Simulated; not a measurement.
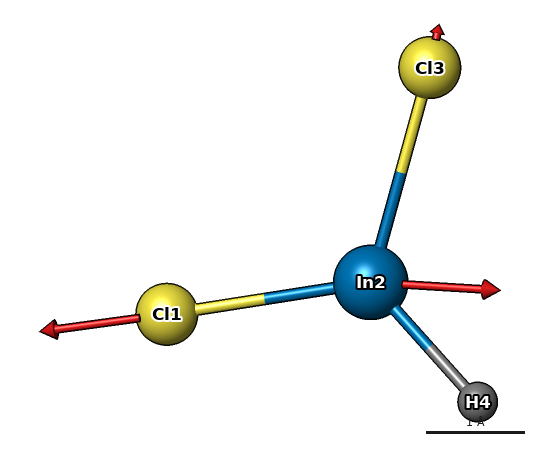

Arrows show the forces on the atoms, 0.4 Å of arrow for 1 eV/Å; forces under a tenth of the largest aren't drawn. Level of theory: ωB97M-V/def2-TZVPP.

Question: Along which bond is the force strongest?

Answer: Cl1–In2, now 2.170 Å: the forces push its atoms apart, so a first step downhill lengthens it.

List the force components in the frame of the picture (x right, y up, z towards the viewer), in eV/Å.

```json
{"atom": "Cl1", "Fx": "−2.58", "Fy": "−0.35", "Fz": "−0.71"}
{"atom": "In2", "Fx": "2.52", "Fy": "−0.16", "Fz": "0.91"}
{"atom": "Cl3", "Fx": "0.09", "Fy": "0.42", "Fz": "−0.04"}
{"atom": "H4", "Fx": "−0.03", "Fy": "0.09", "Fz": "−0.15"}
```

Timing: the wB97M-V/def2-TZVPP run behind this (4 atoms in its input) needed 16 s of wall time on 2 threads (processor not recorded). The program was a development build.
